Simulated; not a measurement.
# SiC(111) slab, H on both faces (350 atoms): from LDA to hybrid functionals, part 3 of 3

What does exact exchange change in SiC(111) slab, H on both faces (350 atoms)?

Kohn-Sham DFT, PBE+D4, PAW (set soft_2), plane waves.

The cell: 150 Si, 150 C and 50 H. Beside vacuum, support functions can miss their usual error bounds without a warning. Sampling is at Γ alone, for a cell whose shortest periodic width is 13 Å.

So far. Step 8 (Functional PBEsol+D4): Forces differ from the reference by 42 meV/Å r.m.s., 6.6 % of their size; the gap by -0.100 eV. Step 9 (Functional B3LYP+D4): Forces differ from the reference by 80 meV/Å r.m.s., 13 % of their size; the gap by +1.6 eV. It took 40 s and 19 cycles; the reference's time can't be set against it, since the two runs asked for unlike analyses.

### Step 10. Functional PBE0+D4, support functions

PBE0 mixes in a quarter of exact exchange at all ranges. Besides, the parameters of the dispersion term change with the functional and the basis becomes support functions.

This step: Kohn-Sham DFT, PBE0+D4, PAW (set soft_2), localised support functions (medium).

input.yaml reads:

```yaml
crystal:
  lattice:
    - [15.41493, 0.0, 0.0]
    - [7.70746, 13.34972, 0.0]
    - [0.0, 0.0, 25.78555]
  atoms:
    [... the 350 atom lines of step 2 ...]
kpoints:
  mp_grid: { grid: [1, 1, 1] }
hamiltonian:
  xc: pbe0
  dispersion: d4
scf:
  occupations: { method: fermi_dirac, width: 0.025 }
  eigensolver: { kind: { support_functions: { accuracy: medium } } }
  mixing: { beta: 0.2 }
  max_iter: 150
output:
  forces: true
  populations: true
  dos:
    method: { smearing: { sigma: 0.08 } }
    de: 0.1
    projected:
      site_lists:
        C: [C]
        H: [H]
        Si: [Si]
        hydrogen: [300, 301, 302, 303, 304, 305, 306, 307, 308, 309, 310, 311, 312, 313, 314, 315, 316, 317, 318, 319, 320, 321, 322, 323, 324, 325, 326, 327, 328, 329, 330, 331, 332, 333, 334, 335, 336, 337, 338, 339, 340, 341, 342, 343, 344, 345, 346, 347, 348, 349]
```

Started as:

```
$ dft run input.yaml --threads 32 --pin off --max-ram 143360MiB --backend cuda --events-out ev --progress --plain --runs-dir out
```

Numbers of over 12 decimals in the logs are rounded to 6 here.

Log:

```text
[...]
GPU FFT provider: cuFFT
GPU libraries: cuBLAS 13.8.1, cuFFT 12.4.0, cuSOLVER 12.3.2
[...]
Crystal: 350 atoms, lattice volume = 5306.279 Å³
Basis set: ecut = 420 eV, 103683 PW (Γ), exchange–correlation on 216×216×360 points (8 copies of the dense FFT grid, shifted against one another)
Bands: 750, of which v1, the nominal top of the filled ones, is band 625 counted from 1 (624 counted from 0)
Symmetry: 1 space group operations
k-points: 1
[...]
GPU buffer pool allocated for 2099520 grid points (all kernels)
[...]
Frozen-core exchange: fock
SCF iter   1: F=—  HF=-134326.318441 eV  |F-HF|=—  |Δ(HF+E_count)|=         —  Δρ=1.27e-1  dr2=1.06e3  ethr=1.00e-1
[...]
SCF iter  18: F=—  HF=-134078.061807 eV  |F-HF|=—  |Δ(HF+E_count)|=   8.67e-4  Δρ=1.09e-5  dr2=5.56e-6  ethr=6.41e-10  κ⁻¹=1.8e-5(r=8)
SCF iter  19: F=-134078.061814 eV  HF=-134078.061814 eV  |F-HF|=1.10e-7  |Δ(HF+E_count)|=   6.69e-6  Δρ=2.18e-6  dr2=3.71e-7  ethr=4.45e-10
[...]
SCF 1 converged in 19 iterations: F = -134078.086136 eV  dr2 = 3.71e-7
[...]
SCF converged after 19 iterations
[...]
Free energy (F): -134078.086136 eV
Frozen-core exchange: fock
[...]
Internal energy: -134078.086136 eV  (E = F + TS)
E sigma→0 (E₀):  -134078.086136 eV
Fermi energy:    4.534972 eV
[...]
E_exx,outside = 0.000133  (E_exx less half of what E_band holds of it)
[...]
Σ components = -134078.086136   (vs F -134078.086136, Δ=-2.91e-11)
--- Forces (eV/Å), atoms counted from 1 ---
[... 350 lines of forces left out ...]
  max |Σ_I F_I| component: 7.60e-2 eV/Å
--- Band table (eV) ---
[... left out ...]
[...]
--- Löwdin populations: 350 sites ---
  site symbol       q [e]
[... 350 lines, one an atom, left out ...]
  spilling = 0.010768 (of n_electrons = 1250.000000)
```

The job ended after 83 s (1 × NVIDIA GB200 with 32 threads of Arm Neoverse V2, shared host; peak memory 5 GiB; 15 min of CPU time).

That memory is the host's; the program planned up to 53.7 GiB on the GPU.

Keys that differ from the reference: hamiltonian.xc = "pbe0", support_functions.accuracy = "medium", scf.max_iter = 150 and scf.mixing.beta = 0.2.

Forces differ from the reference by 54 meV/Å r.m.s., 8.4 % of their size; the gap by +1.7 eV. It took 83 s and 19 cycles; the reference's time can't be set against it, since the two runs asked for unlike analyses. Against plane waves with the same functional the forces differ by 2.1 meV/Å r.m.s.

### Step 11. What each setting buys

Differences are against the plane-wave reference (Kohn-Sham DFT, PBE+D4, PAW (set soft_2), plane waves), whose r.m.s. force component is 0.636 eV/Å. Times are for 1 × NVIDIA GB200 with 32 threads of Arm Neoverse V2, shared host. The reference's time includes grids, which some other runs skip.

```
                                   run  Δ force, r.m.s. (meV/Å)  share of r.m.s. force (%)  Δ gap (eV)  cycles   time  host memory (GiB)  planned on the GPU (GiB)
                             reference                        -                          -           -       9    6 s                2.3                        16
                   functional HSE06+D4                     51.0                       8.03       0.929      19   41 s                7.1                        22
         functional r2SCAN+D4 (500 eV)                     52.2                       8.21       0.353       9  7.2 s                2.6                        20
        functional LDA (no dispersion)                     71.5                       11.2     -0.0343       9  4.4 s                2.1                        16
functional HSE06+D4, support functions                     52.2                       8.20       0.930      18   22 s                4.2                        19
                    functional PBE0+D4                     52.5                       8.26        1.66      20   40 s                7.1                        22
                  functional PBEsol+D4                     42.2                       6.63     -0.0996       9  5.3 s                2.2                        16
                   functional B3LYP+D4                     80.2                       12.6        1.64      19   40 s                7.0                        22
 functional PBE0+D4, support functions                     53.6                       8.43        1.66      19   83 s                5.0                        54
```

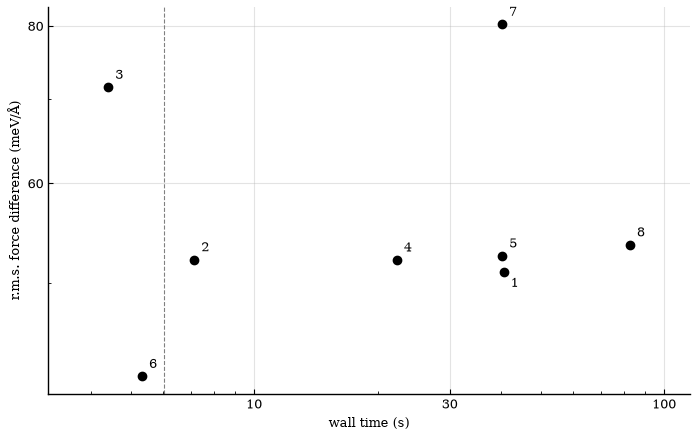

Force difference from the reference against wall time; the dashed line marks the reference's time. Points: 1 functional HSE06+D4; 2 functional r2SCAN+D4 (500 eV); 3 functional LDA (no dispersion); 4 functional HSE06+D4, support functions; 5 functional PBE0+D4; 6 functional PBEsol+D4; 7 functional B3LYP+D4; 8 functional PBE0+D4, support functions.

### Step 12. The reference in detail

The comparisons rest on this run, so its electronic structure is set out here.

Length of the force by element:

```
element  coordination  atoms  mean length of the force (eV/Å)  spread   least  most
      C           all    150                             1.05   0.590   0.151  3.97
      H           all     50                            0.605   0.587  0.0657  2.82
     Si           all    150                            0.990   0.414   0.192  2.29
```

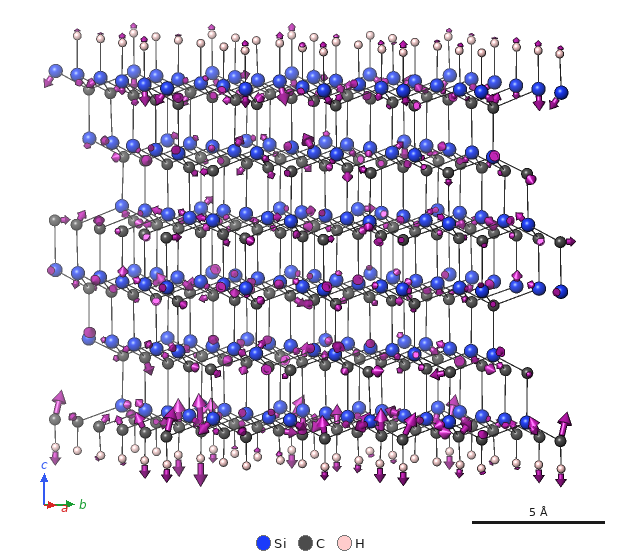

Forces as arrows; the longest in the cell is 3.97 eV/Å. Bonds to atoms that aren't drawn are left out. Some periodic images of atoms are drawn too.

Löwdin charges by element (they lack the spilled electrons, 0.037 e an atom on average):

```
element  coordination  atoms  mean charge (e)  spread   least    most
      C           all    150           -0.971  0.0197   -1.01  -0.918
      H           all     50           0.0574   0.151  -0.103   0.227
     Si           all    150             1.04  0.0557   0.898    1.10
```

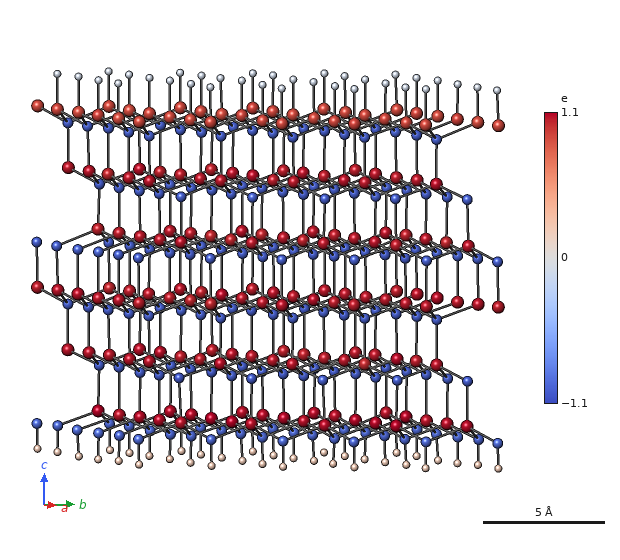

Atoms coloured by Löwdin charge. Bonds to atoms that aren't drawn are left out. Some periodic images of atoms are drawn too.

By region:

```
  region  atoms  mean length of the force (eV/Å)
    slab    300                             1.02
hydrogen     50                            0.605
```

Density of states as counts of states in windows of 1 eV (from the Fermi level), total and some projections:

```
from (eV)  to (eV)  total    C p  Si p  Si s   C s
      -14      -13   67.4    4.8  17.8  15.2  27.7
      -13      -12   92.8    4.7  25.7  14.1  44.9
      -12      -11   63.0    1.9  20.5   3.9  34.4
      -11      -10    0.0    0.0   0.0   0.0   0.0
      -10       -9   10.5    4.9   2.8   2.3   0.3
       -9       -8  125.6   58.9  21.3  34.1   6.2
       -8       -7   76.1   35.6  11.2  16.8   8.1
       -7       -6   82.4   41.4  22.0   7.2   7.3
       -6       -5   99.8   52.3  29.7   6.1   4.4
       -5       -4  164.2   92.6  49.2   7.0   5.3
       -4       -3  174.5  108.6  46.5   5.1   4.5
       -3       -2  136.4   96.9  31.1   0.9   1.2
       -2       -1   76.4   61.6  11.5   0.1   0.3
       -1        0    3.9    3.5   0.3   0.0   0.0
        0        1    9.7    0.3   4.9   0.2   2.7
        1        2   22.2    2.2  10.3   0.8   4.8
        2        3   30.0    4.6  12.1   1.0   4.5
        3        4  146.6   24.4  54.5  10.7  12.7
        4        5  121.2   17.1  36.0  14.1  11.7
```

The curve was stored every 0.10 eV, coarse against its broadening of 0.08 eV, so these counts are rough.

Between -17 and -14 eV lie 77 more states.

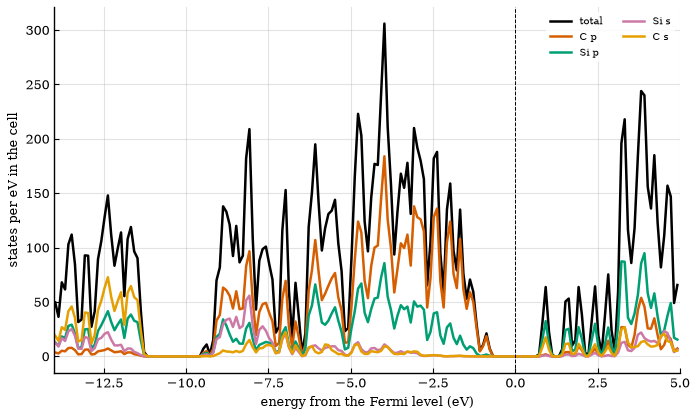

Total and projected density of states, with the broadening of the input.

Not all projections were asked for or kept, so they needn't add up to the total.

The levels nearest the highest filled one (over half full), pooled over k-points and spins:

```
level less the highest filled one (eV)  occupation
                                -0.453           2
                                -0.438           2
                                -0.348           2
                                -0.338           2
                               -0.0714           2
                                     0           2
                                  1.72           0
                                  1.73           0
                                  1.76           0
                                  1.77           0
                                  1.80           0
                                  1.82           0
```

Planar average of the electrostatic potential energy along the normal, with the Fermi level as zero, after a running mean with a triangular window 4 Å wide at its base:

```
height (Å)  potential energy (eV)
       0.0                   3.90
       1.0                   3.77
       2.0                   3.62
       3.0                   3.36
       4.2                   1.95
       5.2                  -2.51
       6.2                  -7.43
       7.2                  -8.42
       8.2                  -8.43
       9.2                  -8.80
      10.3                  -8.38
      11.3                  -8.83
      12.3                  -8.58
      13.3                  -8.61
      14.3                  -8.83
      15.3                  -8.44
      16.5                  -8.92
      17.5                  -8.55
      18.5                  -8.63
      19.5                  -7.49
      20.5                  -2.23
      21.5                   2.53
      22.6                   4.08
      23.6                   4.19
      24.6                   4.06
      25.6                   3.92
```

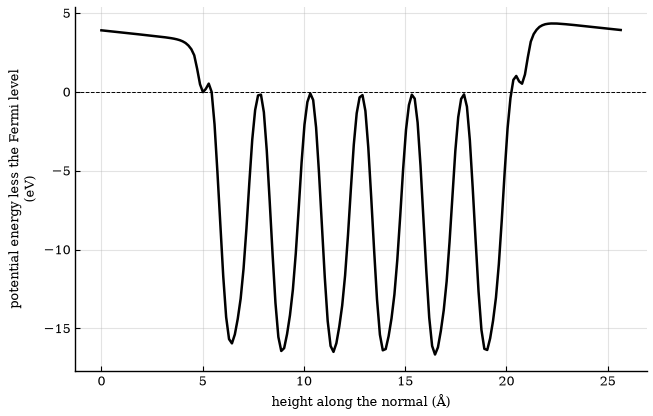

Planar average of the electrostatic potential energy; the dashed line is the Fermi level.

Mean Löwdin charges: C -0.97, H +0.06, Si +1.04 e (they miss 1.0 % of the electrons, so they add up to more than the cell's charge). The potential slopes across the vacuum by 0.14 eV/Å: the slab bears a dipole, and with periodic images along the normal there is no flat vacuum level to read.

### Step 13. Structure statistics

These statistics describe the geometry on which the runs were made.

Normalised to the volume that the atoms fill. Pair distribution functions g(r), in bins of 0.2 Å:

```
r (Å)  total   C-C  C-Si   C-H  Si-Si  Si-H    H-H
 1.00   0.33  0.00  0.00  2.73   0.00  0.00   0.00
 1.20   0.17  0.00  0.00  1.39   0.00  0.00   0.00
 1.40   0.22  0.00  0.00  0.00   0.00  1.80   0.00
 1.60   0.05  0.00  0.00  0.00   0.00  0.42   0.00
 1.80   2.57  0.00  6.97  0.00   0.00  0.00   0.00
 2.00   1.28  0.00  3.50  0.00   0.00  0.00   0.00
 2.20   0.00  0.00  0.00  0.00   0.00  0.00   0.00
 2.40   0.26  0.00  0.00  0.00   0.00  2.12   0.00
 2.60   0.03  0.00  0.00  0.00   0.00  0.28   0.00
 2.80   0.23  0.00  0.00  1.91   0.00  0.00   0.00
 3.00   3.31  8.10  0.00  0.00   8.41  0.00  13.18
 3.20   1.50  3.16  0.00  2.29   2.87  0.00   5.25
 3.40   0.36  0.00  0.00  0.44   0.00  2.50   0.00
 3.60   2.88  0.00  7.84  0.00   0.00  0.00   0.00
 3.80   0.00  0.00  0.00  0.00   0.00  0.00   0.00
 4.00   0.23  0.00  0.00  0.97   0.00  0.94   0.00
 4.20   0.11  0.02  0.00  0.78   0.04  0.00   0.00
 4.40   1.03  2.54  0.00  0.00   2.53  0.76   0.00
 4.60   0.14  0.00  0.16  0.00   0.00  0.70   0.00
 4.80   1.61  0.00  4.37  0.01   0.00  0.00   0.00
 5.00   0.28  0.00  0.00  1.11   0.00  1.16   0.00
 5.20   0.36  0.68  0.00  1.14   0.46  0.00   0.67
 5.40   2.61  6.15  0.00  0.94   6.36  0.65   5.47
 5.60   1.44  0.00  3.48  0.04   0.00  1.29   0.00
 5.80   0.21  0.00  0.37  0.57   0.00  0.00   0.00
 6.00   0.10  0.02  0.00  0.69   0.03  0.01   0.00
 6.20   1.22  2.54  0.00  0.66   2.53  0.92   4.61
 6.40   1.79  0.00  4.30  0.45   0.00  1.29   0.00
```

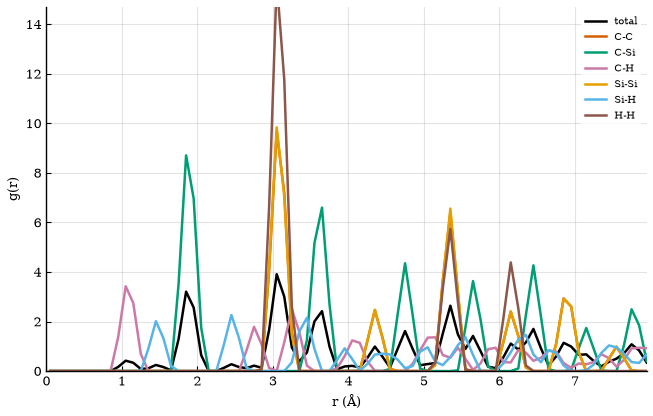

Pair distribution functions, lightly smoothed, with peaks cut at 14.

Bonds by pair of elements; cutoffs follow the first minimum of g(r), held within bounds set by covalent radii, and pairs that aren't listed don't count as bonded (cutoffs were set anew for this text, so counts can differ from the run's own analysis):

```
pair A-B  cutoff (Å)  bonds  mean length (Å)  spread (Å)  shortest (Å)  B about A  A about B
    C-Si        2.28    575             1.89       0.029          1.80       3.83       3.83
     C-H        1.34     25             1.09       0.026          1.03      0.167        0.5
    Si-H        1.78     25             1.48        0.02          1.45      0.167        0.5
```

How many atoms have how many bonded neighbours:

```
element  mean   1    4
      C     4   0  150
      H     1  50    0
     Si     4   0  150
```

By these cutoffs all C atoms have 4, all H atoms have 1 and all Si atoms have 4 bonded neighbours.

A closer look about C134, which bears the longest force: 8 atoms, nearest first, numbered in the order of the input, with positions taken from that point.

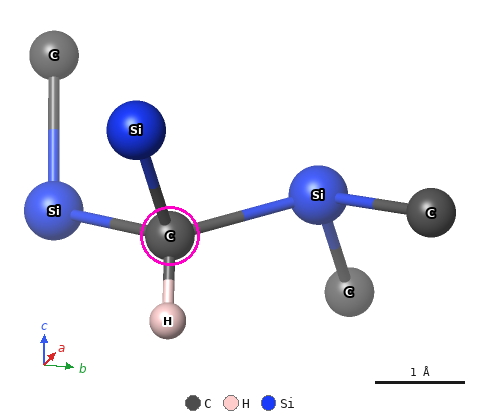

The atoms of the table, within 3.1 Å (arrows a, b, c point along x, y, z); some may hide others; the central atom is ringed.

```
 atom      x      y      z  distance (Å)  bonds  Löwdin charge (e)     Fx     Fy  Fz (eV/Å)
 C134   0.00   0.00   0.00          0.00      4              -0.94   0.85  -0.52       3.85
 H323   0.02  -0.03  -1.03          1.03      1               0.23   0.03  -0.01      -2.82
Si121  -1.50  -0.89   0.67          1.87      4               1.09  -0.62  -0.25      -1.29
Si133   0.06   1.75   0.65          1.87      4               1.10  -0.87  -0.11       0.05
Si181   1.58  -0.93   0.68          1.95      4               1.09  -0.45   1.13      -0.82
  C86  -1.49   2.64   0.06          3.03      4              -0.93  -0.05   0.37      -0.19
 C146   1.56   2.61   0.06          3.04      4              -0.93   0.82   1.43      -0.20
 C124  -1.49  -0.89   2.52          3.06      4              -0.99   0.01  -0.27       0.76
```

The column of bonds counts only the pairs C-Si within 2.28 Å, C-H within 1.34 Å, Si-H within 1.78 Å; other neighbours, such as metal atoms beside each other in a compound, aren't counted, and periodic images can show an atom twice.

### Step 14. Results

```yaml
free_energy_per_atom: -382.7198 eV/atom
r_m_s_force_component: 0.6358 eV/Å
spacing_of_highest_filled_and_lowest_empty_level: 1.718 eV
wall_time_of_the_9_dft_runs: 4.1 min
```

What this shows: In order of size, the gap is 1.62 eV (PBEsol), 1.68 eV (LDA), 1.72 eV (PBE), 2.07 eV (r2SCAN), 2.65 eV (HSE06), 3.35 eV (B3LYP) and 3.38 eV (PBE0). Among the changes of functional, dispersion, potentials or spin set against this reference that can be judged, functional B3LYP+D4 moves the forces most, by 80 meV/Å r.m.s. (13 %). Left aside here: functional HSE06+D4, support functions (52 meV/Å) and functional PBE0+D4, support functions (54 meV/Å). The gap changes by +0.93 eV with HSE06 (besides, the parameters of the dispersion term change with the functional).

The highest filled and lowest empty levels differ by 1.72 eV at Γ alone; the mesh holds the band edges only if they fold onto it, so the gap at this level can be narrower or closed, and states at the surface or the caps may set it. By these cutoffs all C atoms have 4, all H atoms have 1 and all Si atoms have 4 bonded neighbours.

**Limits.** The geometry was built by rule, was displaced at random and isn't relaxed at this level: its force components are 0.64 eV/Å r.m.s. The slab bears a dipole and has periodic images along its normal, so a spurious field crosses the vacuum.

[Logs are printed without paths, hosts, clocks, repeated set-up lines and the standing remarks that a program may print on its own settings, such as how far it seeks lower states.]

[Hosts, paths, dates, database ids (printed as entryN), source tags and the programs' standing remarks are cut or masked in the printed files.]
